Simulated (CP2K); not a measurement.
# BLYP-D3(BJ)/DZVP-MOLOPT-SR-GTH (core potential) run of C2F6 (hexafluoroethane)

What is the energy change on altering one bond length of C2F6 (hexafluoroethane) at BLYP-D3(BJ)/DZVP-MOLOPT-SR-GTH (core potential)? 

Program for the calculation: CP2K 2026.2.

2 further runs of the same task are left out: 2 that didn't finish.

## Step 1: Starting point

The species is C2F6 (8 atoms), meant as a singlet with charge 0. As SMILES, `FC(F)(F)C(F)(F)F`. Geometry: relaxed at PBE0-D4/def2-TZVP.

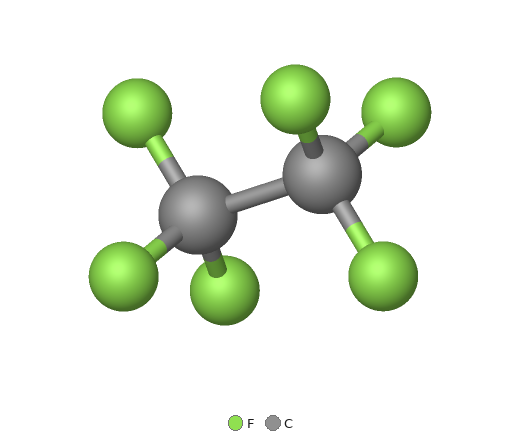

The structure, seen from a chosen angle (fluorine green, carbon grey).

## Step 2: The energy at BLYP-D3(BJ)/DZVP-MOLOPT-SR-GTH (core potential)

molecule.inp reads:

```
&GLOBAL
 PROJECT molecule
 RUN_TYPE ENERGY
 PRINT_LEVEL MEDIUM
&END

&FORCE_EVAL
 METHOD Quickstep
 &DFT
  BASIS_SET_FILE_NAME BASIS_MOLOPT
  POTENTIAL_FILE_NAME GTH_POTENTIALS
  &QS
   METHOD GPW
   EPS_DEFAULT 1.0E-10
  &END
  # real-space grids
  &MGRID
   CUTOFF 400
   REL_CUTOFF 50
   NGRIDS 4
  &END
  &POISSON
   PERIODIC NONE
   POISSON_SOLVER MULTIPOLE
  &END
  # self-consistent field
  &SCF
   SCF_GUESS ATOMIC
   EPS_SCF 1.0E-06
   MAX_SCF 30
   &OT
    MINIMIZER DIIS
    PRECONDITIONER FULL_ALL
   &END
   &OUTER_SCF
    EPS_SCF 1.0E-06
    MAX_SCF 8
   &END
  &END
  # functional
  &XC
   &XC_FUNCTIONAL BLYP
   &END
   &VDW_POTENTIAL
    POTENTIAL_TYPE PAIR_POTENTIAL
    &PAIR_POTENTIAL
     TYPE DFTD3(BJ)
     PARAMETER_FILE_NAME dftd3.dat
     REFERENCE_FUNCTIONAL BLYP
     R_CUTOFF 15
    &END
   &END
  &END
  &PRINT
   &MOMENTS
    PERIODIC F
    REFERENCE COM
    MAX_MOMENT 1
   &END
   &MO_CUBES
    NLUMO 3
    NHOMO -1
    WRITE_CUBE F
   &END
   &HIRSHFELD OFF
   &END
  &END
 &END
 # structure
 &SUBSYS
  &CELL
   ABC 10.2 10 9.3
   PERIODIC NONE
  &END
  &COORD
   UNIT bohr
   F      2.0136355    -1.4499113     2.1769645
   C      1.2522270    -0.7507882    -0.1037649
   F      3.0161352     0.6827203    -1.1544715
   F      0.9043473    -2.7903885    -1.5140864
   C     -1.2522648     0.7507315     0.1037271
   F     -0.9013994     2.7961711     1.5049023
   F     -2.0195125     1.4403493    -2.1779094
   F     -3.0131683    -0.6788841     1.1646571
  &END
  &TOPOLOGY
   &CENTER_COORDINATES
   &END
  &END
  &KIND F
   BASIS_SET DZVP-MOLOPT-SR-GTH-q7
   POTENTIAL GTH-BLYP-q7
  &END
  &KIND C
   BASIS_SET DZVP-MOLOPT-SR-GTH-q4
   POTENTIAL GTH-BLYP-q4
  &END
 &END
&END
```

Launch:

```
$ OMP_NUM_THREADS=1 cp2k.psmp molecule.inp > molecule.out
```

The log of the run:

```text
CP2K| version string:                                       CP2K version 2026.2
[...]
 GLOBAL| Method name                                                        CP2K
[...]
 GLOBAL| Run type                                                         ENERGY
[...]
 DFT| Spin restricted Kohn-Sham (RKS) calculation                            RKS
 DFT| Multiplicity                                                             1
[...]
 DFT| Charge                                                                   0
[...]
 FUNCTIONAL| BECKE88:
 FUNCTIONAL| LYP:
[...]
 QS| Method:                                                                 GPW
[...]
 QS| Density cutoff [a.u.]:                                                200.0
[...]
 QS| Relative density cutoff [a.u.]:                                        25.0
[...]
                             - Atoms:                                          8
[...]
                             - Spherical basis functions:                    104
[...]
 Number of electrons:                                                         50
[...]
     1 OT DIIS     0.15E+00    1.9     0.16981814      -153.0214335846 -1.53E+02
[...]
    30 OT DIIS     0.15E+00    2.0     0.00000083      -156.7801958630 -5.29E-11
  *** SCF run converged in    30 steps ***
[...]
  Overlap energy of the core charge distribution:               0.00000003088247
  Self energy of the core charge distribution:               -414.54248729920499
  Core Hamiltonian energy:                                    117.64801030423423
  Hartree energy:                                             171.54168168342852
  Exchange-correlation energy:                                -31.41764440290845
  Dispersion energy:                                           -0.00975617945544
  Total energy:                                              -156.78019586302369
[...]
                     Mulliken Population Analysis
 #  Atom  Element  Kind  Atomic population                           Net charge
       1     F        1          7.107502                             -0.107502
       2     C        2          3.672573                              0.327427
       3     F        1          7.109099                             -0.109099
       4     F        1          7.107029                             -0.107029
       5     C        2          3.664012                              0.335988
       6     F        1          7.105152                             -0.105152
       7     F        1          7.105315                             -0.105315
       8     F        1          7.129317                             -0.129317
 # Total charge                             50.000000                 -0.000000
[...]
  Dipole moment [Debye]
    X=  0.3637923E-02 Y= -0.2331848E-02 Z=  0.2129476E-02  Total=      0.0048173
[...]
 HOMO - LUMO gap [eV] :   10.558762
 ENERGY| Total FORCE_EVAL ( QS ) energy [hartree]           -156.780195863023692
[...]
```

Run time: 68 s. Hardware: 1 thread of Intel Xeon at 2.70GHz, shared host; peak memory 0.85 GiB.

## Step 3: The distorted shape

molecule.xyz reads:

```xyz
8

F      1.157617    -0.227594     1.525163
C      0.754697     0.142366     0.318253
F      1.688117     0.900946    -0.237757
F      0.478560    -1.476610    -0.801220
C     -0.570623     0.936936     0.428053
F     -0.384953     2.019336     1.169523
F     -0.976633     1.301866    -0.779337
F     -1.502453     0.180416     0.989473
```

gas.inp reads:

```
&GLOBAL
   PROJECT gas
   RUN_TYPE ENERGY
   PRINT_LEVEL MEDIUM
&END GLOBAL

&FORCE_EVAL
   METHOD QS
   &DFT
      BASIS_SET_FILE_NAME BASIS_MOLOPT
      POTENTIAL_FILE_NAME GTH_POTENTIALS
      &QS
         METHOD GPW
         EPS_DEFAULT 1.0E-10
      &END QS
      &MGRID
         CUTOFF 400
         REL_CUTOFF 50
         NGRIDS 4
      &END MGRID
      &POISSON
         PERIODIC NONE
         POISSON_SOLVER MULTIPOLE
      &END POISSON
      &SCF
         SCF_GUESS ATOMIC
         EPS_SCF 1.0E-06
         MAX_SCF 40
         &OT
            MINIMIZER DIIS
            PRECONDITIONER FULL_SINGLE_INVERSE
         &END OT
         &OUTER_SCF
            EPS_SCF 1.0E-06
            MAX_SCF 10
         &END OUTER_SCF
      &END SCF
      &XC
         &XC_FUNCTIONAL BLYP
         &END XC_FUNCTIONAL
         &VDW_POTENTIAL
            POTENTIAL_TYPE PAIR_POTENTIAL
            &PAIR_POTENTIAL
               TYPE DFTD3(BJ)
               PARAMETER_FILE_NAME dftd3.dat
               REFERENCE_FUNCTIONAL BLYP
               R_CUTOFF 15
            &END PAIR_POTENTIAL
         &END VDW_POTENTIAL
      &END XC
      &PRINT
         &MOMENTS
            PERIODIC F
            REFERENCE COM
            MAX_MOMENT 1
         &END MOMENTS
         &MO_CUBES
            NLUMO 1
            NHOMO -1
            WRITE_CUBE F
         &END MO_CUBES
         &HIRSHFELD OFF
         &END HIRSHFELD
      &END PRINT
   &END DFT
   &SUBSYS
      &CELL
         ABC 10.2 10.5 9.3
         PERIODIC NONE
      &END CELL
      &TOPOLOGY
         COORD_FILE_NAME molecule.xyz
         COORD_FILE_FORMAT XYZ
         &CENTER_COORDINATES
         &END CENTER_COORDINATES
      &END TOPOLOGY
      &KIND F
         BASIS_SET DZVP-MOLOPT-SR-GTH-q7
         POTENTIAL GTH-BLYP-q7
      &END KIND
      &KIND C
         BASIS_SET DZVP-MOLOPT-SR-GTH-q4
         POTENTIAL GTH-BLYP-q4
      &END KIND
   &END SUBSYS
&END FORCE_EVAL
```

Launch:

```
$ OMP_NUM_THREADS=1 cp2k.psmp gas.inp > gas.out
```

The log of the run, shortened:

```text
CP2K| version string:                                       CP2K version 2026.2
[...]
 GLOBAL| Method name                                                        CP2K
[...]
 GLOBAL| Run type                                                         ENERGY
[...]
 DFT| Spin restricted Kohn-Sham (RKS) calculation                            RKS
 DFT| Multiplicity                                                             1
[...]
 DFT| Charge                                                                   0
[...]
 FUNCTIONAL| BECKE88:
 FUNCTIONAL| LYP:
[...]
 QS| Method:                                                                 GPW
[...]
 QS| Density cutoff [a.u.]:                                                200.0
[...]
 QS| Relative density cutoff [a.u.]:                                        25.0
[...]
                             - Atoms:                                          8
[...]
                             - Spherical basis functions:                    104
[...]
 Number of electrons:                                                         50
[...]
     1 OT DIIS     0.80E-01    1.9     0.12939944      -153.1062584438 -1.53E+02
[...]
    35 OT DIIS     0.80E-01    3.1     0.00000084      -156.7095522433 -5.63E-10
  *** SCF run converged in    35 steps ***
[...]
  Overlap energy of the core charge distribution:               0.00000002656854
  Self energy of the core charge distribution:               -414.54248729920499
  Core Hamiltonian energy:                                    116.89197344194531
  Hartree energy:                                             172.16536655751224
  Exchange-correlation energy:                                -31.21442737052219
  Dispersion energy:                                           -0.00997759958436
  Total energy:                                              -156.70955224328540
[...]
                     Mulliken Population Analysis
 #  Atom  Element  Kind  Atomic population                           Net charge
       1     F        1          7.040943                             -0.040943
       2     C        2          3.614573                              0.385427
       3     F        1          7.040048                             -0.040048
[...]
  Dipole moment [Debye]
    X=  0.4021170E+00 Y=  0.2252242E+01 Z=  0.1570920E+01  Total=      2.7752624
[...]
 HOMO - LUMO gap [eV] :    3.360581
 ENERGY| Total FORCE_EVAL ( QS ) energy [hartree]           -156.709552243285401
[...]
```

It took 77 s on 1 thread of Intel Xeon at 2.70GHz, shared host; peak memory 0.86 GiB.

## Step 4: Results

Level: BLYP-D3(BJ)/DZVP-MOLOPT-SR-GTH (core potential).

| quantity | value |
| --- | --- |
| first shape: total energy | -156.78020 Eh |
| first shape: dipole moment | 0.00 D |
| first shape: HOMO energy | -9.46 eV |
| first shape: LUMO energy | 1.10 eV |
| first shape: HOMO–LUMO gap | 10.56 eV |
| first shape: dispersion energy | -25.61 kJ/mol |
| distorted shape: total energy | -156.70955 Eh |
| distorted shape: dipole moment | 2.78 D |
| distorted shape: HOMO energy | -8.26 eV |
| distorted shape: LUMO energy | -4.90 eV |
| distorted shape: HOMO–LUMO gap | 3.36 eV |
| distorted shape: dispersion energy | -26.20 kJ/mol |
| energy change with the C2–F4 bond stretched from 1.325 to 1.988 Å | 1.922 eV |

In words: One bond (distorted shape) is far stretched, which a spin-restricted single reference describes badly; a broken-symmetry solution may lie lower. With the C2–F4 bond stretched from 1.325 to 1.988 Å the energy rises by 1.92 eV (185 kJ/mol). The first shape isn't relaxed at this level, so the change isn't measured from a minimum. A restricted reference can't describe the breaking bond well at this length.
